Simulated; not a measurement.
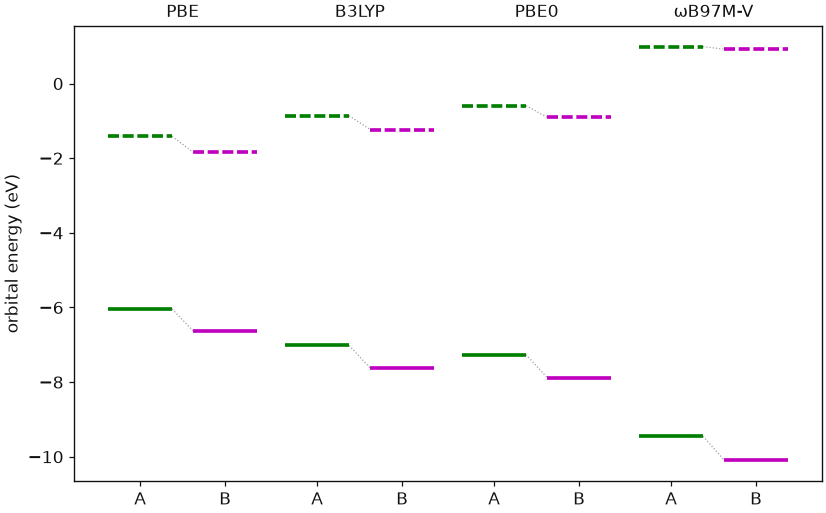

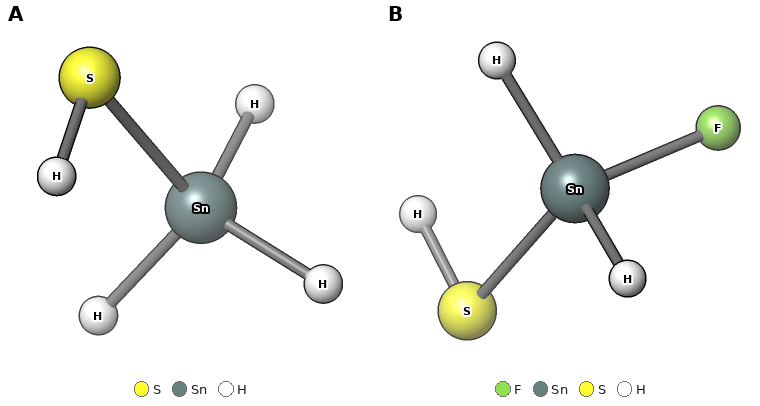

One change: A, SnH₄S (SMILES [SH][SnH3]), becomes B, SnH₃SF (SMILES [F][SnH2][SH]). H on Sn is replaced by F. HOMO (solid) and LUMO (dashed) computed in def2-TZVPP at PBE0-D4/def2-TZVP geometries, both minima by their frequencies, gas phase. Empty levels above zero depend strongly on the basis.

**What does the change do to HOMO and LUMO?**

PBE: the HOMO falls by 0.59 eV, the LUMO falls by 0.43 eV, and the separation goes from 4.63 to 4.79 eV. B3LYP: the HOMO falls by 0.61 eV, the LUMO falls by 0.37 eV, and the separation goes from 6.16 to 6.40 eV. PBE0: the HOMO falls by 0.62 eV, the LUMO falls by 0.31 eV, and the separation goes from 6.67 to 6.98 eV. ωB97M-V: the HOMO falls by 0.64 eV, the LUMO falls by 0.07 eV, and the separation goes from 10.44 to 11.01 eV.

**Do the functionals agree on the effect?**

They agree on the direction for both levels; the HOMO shift lies between −0.64 and −0.59 eV and the LUMO shift between −0.43 and −0.07 eV, while the separations themselves differ by up to 6.2 eV between functionals.

Known limits of this run: core potentials past krypton; spin-orbit coupling is left out, and with Sn it can shift these values.
